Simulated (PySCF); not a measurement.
# C₄H₄BBrO: core binding energies at several levels of theory, part 2 of 4

PySCF 2.14.0. Atoms count from 0. The steps go on from the part before.

## Step 4: X-ray photoelectron lines: PBE0, X2C

Job settings and geometry (Å):

```
{"job": {"kind": "xps", "xc": "PBE0"}, "charge": 0, "multiplicity": 1}
B     -1.871373    -0.738961     0.786753
C     -0.560597    -0.228699     0.230390
C      0.086054     0.993878     0.329578
C      1.288164     0.918980    -0.405455
C      1.299022    -0.360640    -0.912550
Br     2.551159    -1.209170    -1.973815
O      0.230054    -1.048090    -0.556115
H     -2.247017    -1.860729     0.553376
H     -2.527371     0.009401     1.470288
H     -0.290749     1.849983     0.886931
H      2.050611     1.678863    -0.554394
```

Level: delta-SCF UKS PBE0, pcX-2 on the ionised atom, pcseg-1 elsewhere, spin-free X2C.

What it wrote:

```text
ground state, core basis on atom 0 (B), 162 functions
  cycle   1  E = -2852.93382154  |g| = 4.93e-01
  cycle   2  E = -2852.82952260  |g| = 8.59e-01
  cycle   3  E = -2852.99416622  |g| = 8.81e-02
  cycle   4  E = -2852.99556394  |g| = 4.71e-02
  cycle   5  E = -2852.99609769  |g| = 1.26e-02
  cycle   6  E = -2852.99614124  |g| = 3.69e-03
  cycle   7  E = -2852.99613899  |g| = 1.66e-03
  cycle   8  E = -2852.99614002  |g| = 3.06e-04
  E(ground) = -2852.99916637 Eh
hole in B 1s of atom 0
  cycle   1  E = -2845.40066349  |g| = 1.16e+00
  cycle   2  E = -2844.06949025  |g| = 1.69e+00
  cycle   3  E = -2845.63258316  |g| = 5.16e-01
  cycle   4  E = -2845.78224527  |g| = 3.25e-01
  cycle   5  E = -2845.83396762  |g| = 1.30e-01
  cycle   6  E = -2845.84415478  |g| = 3.22e-02
  cycle   7  E = -2845.84523570  |g| = 2.11e-02
  cycle   8  E = -2845.84579959  |g| = 1.19e-02
  cycle   9  E = -2845.84643063  |g| = 9.59e-03
  cycle  10  E = -2845.84714777  |g| = 6.50e-03
  cycle  11  E = -2845.84725538  |g| = 4.99e-03
  cycle  12  E = -2845.84728044  |g| = 1.54e-03
  cycle  13  E = -2845.84727960  |g| = 7.41e-04
  cycle  14  E = -2845.84728302  |g| = 1.79e-04
  E(ion) = -2845.85033218 Eh   <S^2> = 1.0644   hole on atom = 1.000   binding energy = 194.530 eV
ground state, core basis on atom 1 (C), 162 functions
  cycle   1  E = -2853.00815186  |g| = 6.16e-02
  cycle   2  E = -2853.00806858  |g| = 2.98e-02
  cycle   3  E = -2853.00811323  |g| = 2.59e-02
  cycle   4  E = -2853.00828048  |g| = 5.45e-03
  cycle   5  E = -2853.00828685  |g| = 7.53e-04
  cycle   6  E = -2853.00828619  |g| = 1.78e-04
  E(ground) = -2853.01128976 Eh
hole in C 1s of atom 1
  cycle   1  E = -2841.73582073  |g| = 1.53e+00
  cycle   2  E = -2840.14809618  |g| = 2.33e+00
  cycle   3  E = -2842.21092747  |g| = 4.40e-01
  cycle   4  E = -2842.26769787  |g| = 3.29e-01
  cycle   5  E = -2842.31349119  |g| = 8.77e-02
  cycle   6  E = -2842.31636305  |g| = 2.54e-02
  cycle   7  E = -2842.31664635  |g| = 7.51e-03
  cycle   8  E = -2842.31667864  |g| = 3.74e-03
  cycle   9  E = -2842.31668458  |g| = 1.80e-03
  cycle  10  E = -2842.31668893  |g| = 7.82e-04
  cycle  11  E = -2842.31668960  |g| = 3.28e-04
  E(ion) = -2842.31970111 Eh   <S^2> = 0.7686   hole on atom = 1.000   binding energy = 290.933 eV
ground state, core basis on atom 2 (C), 162 functions
  cycle   1  E = -2853.00632099  |g| = 6.17e-02
  cycle   2  E = -2853.00611607  |g| = 3.63e-02
  cycle   3  E = -2853.00612451  |g| = 3.56e-02
  cycle   4  E = -2853.00644026  |g| = 5.59e-03
  cycle   5  E = -2853.00644373  |g| = 4.88e-04
  E(ground) = -2853.00934018 Eh
hole in C 1s of atom 2
  cycle   1  E = -2841.74913317  |g| = 1.52e+00
  cycle   2  E = -2841.07214857  |g| = 1.83e+00
  cycle   3  E = -2842.23728339  |g| = 4.49e-01
  cycle   4  E = -2842.27598967  |g| = 3.42e-01
  cycle   5  E = -2842.32607771  |g| = 5.18e-02
  cycle   6  E = -2842.32725030  |g| = 1.00e-02
  cycle   7  E = -2842.32730373  |g| = 6.98e-03
  cycle   8  E = -2842.32733935  |g| = 2.87e-03
  cycle   9  E = -2842.32735276  |g| = 2.00e-03
  cycle  10  E = -2842.32735926  |g| = 1.09e-03
  cycle  11  E = -2842.32736389  |g| = 4.28e-04
  E(ion) = -2842.33022725 Eh   <S^2> = 0.7751   hole on atom = 1.000   binding energy = 290.593 eV
ground state, core basis on atom 3 (C), 162 functions
  cycle   1  E = -2853.00673919  |g| = 6.07e-02
  cycle   2  E = -2853.00665108  |g| = 2.74e-02
  cycle   3  E = -2853.00665416  |g| = 2.69e-02
  cycle   4  E = -2853.00683645  |g| = 5.03e-03
  cycle   5  E = -2853.00683997  |g| = 1.83e-04
  E(ground) = -2853.00995278 Eh
hole in C 1s of atom 3
  cycle   1  E = -2841.75445345  |g| = 1.53e+00
  cycle   2  E = -2840.99021379  |g| = 1.87e+00
  cycle   3  E = -2842.23323525  |g| = 4.49e-01
  cycle   4  E = -2842.27698651  |g| = 3.49e-01
  cycle   5  E = -2842.33120181  |g| = 6.10e-02
  cycle   6  E = -2842.33277000  |g| = 1.97e-02
  cycle   7  E = -2842.33293124  |g| = 6.14e-03
  cycle   8  E = -2842.33295545  |g| = 2.18e-03
  cycle   9  E = -2842.33296264  |g| = 1.49e-03
  cycle  10  E = -2842.33296627  |g| = 7.36e-04
  cycle  11  E = -2842.33296636  |g| = 3.78e-04
  E(ion) = -2842.33602153 Eh   <S^2> = 0.7681   hole on atom = 1.000   binding energy = 290.452 eV
ground state, core basis on atom 4 (C), 162 functions
  cycle   1  E = -2853.01356034  |g| = 6.63e-02
  cycle   2  E = -2853.01305536  |g| = 5.64e-02
  cycle   3  E = -2853.01356487  |g| = 3.30e-02
  cycle   4  E = -2853.01382869  |g| = 6.60e-03
  cycle   5  E = -2853.01384026  |g| = 4.19e-04
  E(ground) = -2853.01702217 Eh
hole in C 1s of atom 4
  cycle   1  E = -2841.66071327  |g| = 1.54e+00
  cycle   2  E = -2840.17741421  |g| = 2.36e+00
  cycle   3  E = -2842.16004562  |g| = 4.39e-01
  cycle   4  E = -2842.20520802  |g| = 3.15e-01
  cycle   5  E = -2842.25401160  |g| = 7.57e-02
  cycle   6  E = -2842.25645974  |g| = 1.10e-02
  cycle   7  E = -2842.25655119  |g| = 6.37e-03
  cycle   8  E = -2842.25659729  |g| = 3.10e-03
  cycle   9  E = -2842.25662329  |g| = 2.14e-03
  cycle  10  E = -2842.25663600  |g| = 1.69e-03
  cycle  11  E = -2842.25664063  |g| = 6.96e-04
  cycle  12  E = -2842.25664014  |g| = 3.02e-04
  E(ion) = -2842.25985436 Eh   <S^2> = 0.7898   hole on atom = 1.000   binding energy = 292.717 eV
ground state, core basis on atom 6 (O), 162 functions
  cycle   1  E = -2853.03277684  |g| = 9.64e-02
  cycle   2  E = -2853.03202390  |g| = 7.46e-02
  cycle   3  E = -2853.03251462  |g| = 5.42e-02
  cycle   4  E = -2853.03310737  |g| = 6.50e-03
  cycle   5  E = -2853.03311859  |g| = 8.15e-04
  cycle   6  E = -2853.03311918  |g| = 3.18e-04
  E(ground) = -2853.03599854 Eh
hole in O 1s of atom 6
  cycle   1  E = -2832.36304412  |g| = 2.24e+00
  cycle   2  E = -2831.57618516  |g| = 2.38e+00
  cycle   3  E = -2833.03334269  |g| = 5.90e-01
  cycle   4  E = -2833.09723642  |g| = 4.51e-01
  cycle   5  E = -2833.19980171  |g| = 6.40e-02
  cycle   6  E = -2833.20117510  |g| = 3.02e-02
  cycle   7  E = -2833.20164138  |g| = 7.35e-03
  cycle   8  E = -2833.20166598  |g| = 3.18e-03
  cycle   9  E = -2833.20167067  |g| = 7.51e-04
  cycle  10  E = -2833.20167205  |g| = 2.39e-04
  E(ion) = -2833.20461371 Eh   <S^2> = 0.7590   hole on atom = 1.000   binding energy = 539.639 eV
```

Run time: 89 s. Hardware: 1 thread of Intel Xeon Platinum 8175M at 2.50GHz, shared host; peak memory 0.66 GiB.

The holes in one table. −ε is the ground-state orbital energy:

```
     hole  stands for                                          environment          ΔSCF (eV)  −ε (eV)   ⟨S²⟩
B1s on B0          B0                               boron bonded to C, 2 H  194.53 (doubtful)    184.6  1.064
C1s on C1          C1  substituted aromatic carbon next to the ring oxygen             290.93    279.8  0.769
C1s on C2          C2                                          aromatic CH             290.59    279.3  0.775
C1s on C3          C3                                          aromatic CH             290.45    279.2  0.768
C1s on C4          C4                      aromatic carbon bearing bromine             292.72    282.0  0.790
O1s on O6          O6                                 aromatic ring oxygen             539.64    525.6  0.759
```

Doubtful: the ion did not converge, its hole moved, or its ⟨S²⟩ is well above 0.75.

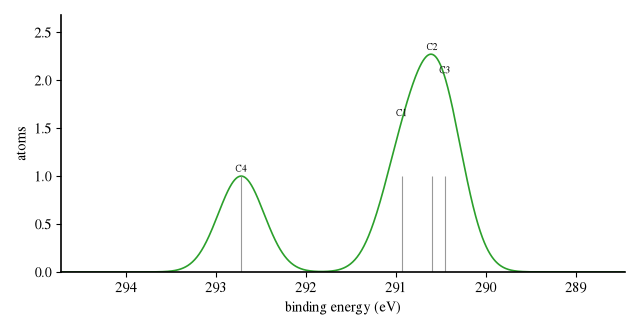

The C1s photoelectron lines, weighted by the number of atoms. Lines are broadened to a width of 0.60 eV (Gaussian).

## Step 5: Core holes by ΔSCF: PBE, X2C

Settings changed since step 4:

```diff
@@ -1,2 +1,2 @@
-{"job": {"kind": "xps", "xc": "PBE0"}, "charge": 0, "multiplicity": 1}
+{"job": {"kind": "xps", "xc": "PBE"}, "charge": 0, "multiplicity": 1}
 B     -1.871373    -0.738961     0.786753
```

Level: delta-SCF UKS PBE, pcX-2 on the ionised atom, pcseg-1 elsewhere, spin-free X2C.

What it wrote:

```text
ground state, core basis on atom 0 (B), 162 functions
  cycle   1  E = -2852.83132006  |g| = 5.40e-01
  cycle   2  E = -2852.57612036  |g| = 1.16e+00
  cycle   3  E = -2852.89660831  |g| = 2.12e-01
  cycle   4  E = -2852.90645599  |g| = 8.79e-02
  cycle   5  E = -2852.90831268  |g| = 3.25e-02
  cycle   6  E = -2852.90861195  |g| = 1.09e-02
  cycle   7  E = -2852.90864452  |g| = 4.80e-03
  cycle   8  E = -2852.90864832  |g| = 1.24e-03
  cycle   9  E = -2852.90864974  |g| = 2.73e-04
  E(ground) = -2852.91284919 Eh
hole in B 1s of atom 0
  cycle   1  E = -2845.32821101  |g| = 1.17e+00
  cycle   2  E = -2843.29127941  |g| = 2.02e+00
  cycle   3  E = -2845.48278000  |g| = 6.12e-01
  cycle   4  E = -2845.55539243  |g| = 5.71e-01
  cycle   5  E = -2845.74757889  |g| = 2.29e-01
  cycle   6  E = -2845.77365423  |g| = 8.01e-02
  cycle   7  E = -2845.77644827  |g| = 5.86e-02
  cycle   8  E = -2845.77800140  |g| = 1.10e-02
  cycle   9  E = -2845.77818648  |g| = 5.50e-03
  cycle  10  E = -2845.77824248  |g| = 5.21e-03
  cycle  11  E = -2845.77827769  |g| = 2.69e-03
  cycle  12  E = -2845.77828388  |g| = 1.27e-03
  cycle  13  E = -2845.77828384  |g| = 3.13e-04
  E(ion) = -2845.78251548 Eh   <S^2> = 0.9249   hole on atom = 1.000   binding energy = 194.026 eV
ground state, core basis on atom 1 (C), 162 functions
  cycle   1  E = -2852.91945953  |g| = 7.65e-02
  cycle   2  E = -2852.91886112  |g| = 5.47e-02
  cycle   3  E = -2852.91862109  |g| = 6.09e-02
  cycle   4  E = -2852.91955520  |g| = 1.96e-02
  cycle   5  E = -2852.91965661  |g| = 2.25e-03
  cycle   6  E = -2852.91965846  |g| = 8.24e-04
  cycle   7  E = -2852.91965946  |g| = 2.30e-04
  E(ground) = -2852.92383423 Eh
hole in C 1s of atom 1
  cycle   1  E = -2841.66239848  |g| = 1.54e+00
  cycle   2  E = -2836.56119860  |g| = 3.27e+00
  cycle   3  E = -2841.67276580  |g| = 1.07e+00
  cycle   4  E = -2842.08486626  |g| = 6.50e-01
  cycle   5  E = -2842.17476431  |g| = 3.44e-01
  cycle   6  E = -2842.23487085  |g| = 1.30e-01
  cycle   7  E = -2842.24311232  |g| = 4.11e-02
  cycle   8  E = -2842.24373730  |g| = 2.27e-02
  cycle   9  E = -2842.24400711  |g| = 5.60e-03
  cycle  10  E = -2842.24402432  |g| = 1.21e-03
  cycle  11  E = -2842.24402429  |g| = 5.32e-04
  cycle  12  E = -2842.24402336  |g| = 1.33e-04
  E(ion) = -2842.24821277 Eh   <S^2> = 0.7641   hole on atom = 1.000   binding energy = 290.498 eV
ground state, core basis on atom 2 (C), 162 functions
  cycle   1  E = -2852.91785942  |g| = 7.67e-02
  cycle   2  E = -2852.91698936  |g| = 6.29e-02
  cycle   3  E = -2852.91654871  |g| = 7.40e-02
  cycle   4  E = -2852.91797172  |g| = 1.61e-02
  cycle   5  E = -2852.91802809  |g| = 1.66e-03
  cycle   6  E = -2852.91802733  |g| = 6.18e-04
  cycle   7  E = -2852.91803010  |g| = 2.70e-04
  E(ground) = -2852.92206259 Eh
hole in C 1s of atom 2
  cycle   1  E = -2841.67710326  |g| = 1.53e+00
  cycle   2  E = -2838.67333015  |g| = 2.57e+00
  cycle   3  E = -2841.72003402  |g| = 8.88e-01
  cycle   4  E = -2842.09534645  |g| = 5.52e-01
  cycle   5  E = -2842.17213118  |g| = 3.81e-01
  cycle   6  E = -2842.24406578  |g| = 1.47e-01
  cycle   7  E = -2842.25537331  |g| = 4.27e-02
  cycle   8  E = -2842.25594388  |g| = 2.96e-02
  cycle   9  E = -2842.25639283  |g| = 5.15e-03
  cycle  10  E = -2842.25640672  |g| = 2.21e-03
  cycle  11  E = -2842.25640558  |g| = 7.45e-04
  cycle  12  E = -2842.25640812  |g| = 2.16e-04
  E(ion) = -2842.26037982 Eh   <S^2> = 0.7658   hole on atom = 1.000   binding energy = 290.119 eV
ground state, core basis on atom 3 (C), 162 functions
  cycle   1  E = -2852.91799949  |g| = 7.51e-02
  cycle   2  E = -2852.91764451  |g| = 4.33e-02
  cycle   3  E = -2852.91738483  |g| = 5.28e-02
  cycle   4  E = -2852.91807429  |g| = 1.27e-02
  cycle   5  E = -2852.91812138  |g| = 8.86e-04
  cycle   6  E = -2852.91811912  |g| = 5.70e-04
  cycle   7  E = -2852.91812131  |g| = 1.48e-04
  E(ground) = -2852.92243280 Eh
hole in C 1s of atom 3
  cycle   1  E = -2841.67933792  |g| = 1.54e+00
  cycle   2  E = -2839.83138663  |g| = 2.45e+00
  cycle   3  E = -2842.01166405  |g| = 6.63e-01
  cycle   4  E = -2842.04132430  |g| = 6.65e-01
  cycle   5  E = -2842.24393018  |g| = 1.66e-01
  cycle   6  E = -2842.25640832  |g| = 8.16e-02
  cycle   7  E = -2842.25924314  |g| = 2.45e-02
  cycle   8  E = -2842.25948714  |g| = 1.04e-02
  cycle   9  E = -2842.25954524  |g| = 2.42e-03
  cycle  10  E = -2842.25954702  |g| = 1.13e-03
  cycle  11  E = -2842.25955017  |g| = 3.58e-04
  E(ion) = -2842.26376826 Eh   <S^2> = 0.7633   hole on atom = 1.000   binding energy = 290.037 eV
ground state, core basis on atom 4 (C), 162 functions
  cycle   1  E = -2852.92377392  |g| = 8.14e-02
  cycle   2  E = -2852.92173652  |g| = 9.65e-02
  cycle   3  E = -2852.92307025  |g| = 6.35e-02
  cycle   4  E = -2852.92405419  |g| = 1.87e-02
  cycle   5  E = -2852.92415065  |g| = 1.94e-03
  cycle   6  E = -2852.92415091  |g| = 1.52e-03
  cycle   7  E = -2852.92414926  |g| = 1.37e-04
  E(ground) = -2852.92855803 Eh
hole in C 1s of atom 4
  cycle   1  E = -2841.59086403  |g| = 1.55e+00
  cycle   2  E = -2835.54660052  |g| = 3.61e+00
  cycle   3  E = -2840.22367207  |g| = 1.33e+00
  cycle   4  E = -2839.65623297  |g| = 1.43e+00
  cycle   5  E = -2842.11338224  |g| = 3.67e-01
  cycle   6  E = -2842.13344935  |g| = 3.31e-01
  cycle   7  E = -2842.17134974  |g| = 1.68e-01
  cycle   8  E = -2842.18408670  |g| = 4.50e-02
  cycle   9  E = -2842.18491300  |g| = 1.83e-02
  cycle  10  E = -2842.18511805  |g| = 8.59e-03
  cycle  11  E = -2842.18517212  |g| = 2.96e-03
  cycle  12  E = -2842.18517499  |g| = 9.50e-04
  cycle  13  E = -2842.18517540  |g| = 3.95e-04
  E(ion) = -2842.18961593 Eh   <S^2> = 0.7727   hole on atom = 1.000   binding energy = 292.221 eV
ground state, core basis on atom 6 (O), 162 functions
  cycle   1  E = -2852.94334338  |g| = 1.21e-01
  cycle   2  E = -2852.94030478  |g| = 1.33e-01
  cycle   3  E = -2852.94159092  |g| = 1.01e-01
  cycle   4  E = -2852.94365322  |g| = 2.51e-02
  cycle   5  E = -2852.94384525  |g| = 1.81e-03
  cycle   6  E = -2852.94384532  |g| = 9.07e-04
  cycle   7  E = -2852.94384666  |g| = 4.29e-04
  E(ground) = -2852.94785374 Eh
hole in O 1s of atom 6
  cycle   1  E = -2832.28518948  |g| = 2.26e+00
  cycle   2  E = -2829.97614705  |g| = 3.13e+00
  cycle   3  E = -2832.60293562  |g| = 9.56e-01
  cycle   4  E = -2832.73624044  |g| = 8.68e-01
  cycle   5  E = -2833.09417401  |g| = 2.24e-01
  cycle   6  E = -2833.11142027  |g| = 1.45e-01
  cycle   7  E = -2833.12338364  |g| = 4.58e-02
  cycle   8  E = -2833.12438641  |g| = 2.25e-02
  cycle   9  E = -2833.12465423  |g| = 3.28e-03
  cycle  10  E = -2833.12465834  |g| = 1.27e-03
  cycle  11  E = -2833.12465831  |g| = 3.23e-04
  E(ion) = -2833.12876634 Eh   <S^2> = 0.7572   hole on atom = 1.000   binding energy = 539.305 eV
```

Run time: 48 s. Hardware: 1 thread of Intel Xeon Platinum 8175M at 2.50GHz, shared host; peak memory 0.62 GiB.

Binding energies by hole, beside the orbital energy of the ground state; the difference holds orbital relaxation and, for a density functional, its self-interaction error:

```
     hole  stands for                                          environment          ΔSCF (eV)  −ε (eV)   ⟨S²⟩
B1s on B0          B0                               boron bonded to C, 2 H  194.03 (doubtful)    176.9  0.925
C1s on C1          C1  substituted aromatic carbon next to the ring oxygen             290.50    270.4  0.764
C1s on C2          C2                                          aromatic CH             290.12    270.0  0.766
C1s on C3          C3                                          aromatic CH             290.04    269.9  0.763
C1s on C4          C4                      aromatic carbon bearing bromine             292.22    272.5  0.773
O1s on O6          O6                                 aromatic ring oxygen             539.30    513.1  0.757
```

Doubtful: the ion did not converge, its hole moved, or its ⟨S²⟩ is well above 0.75.

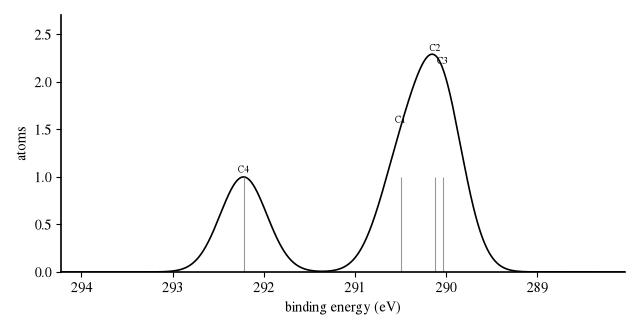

The C1s photoelectron lines, weighted by the number of atoms. Lines are broadened to a width of 0.60 eV (Gaussian).

(Continued in part 3 of 4.)
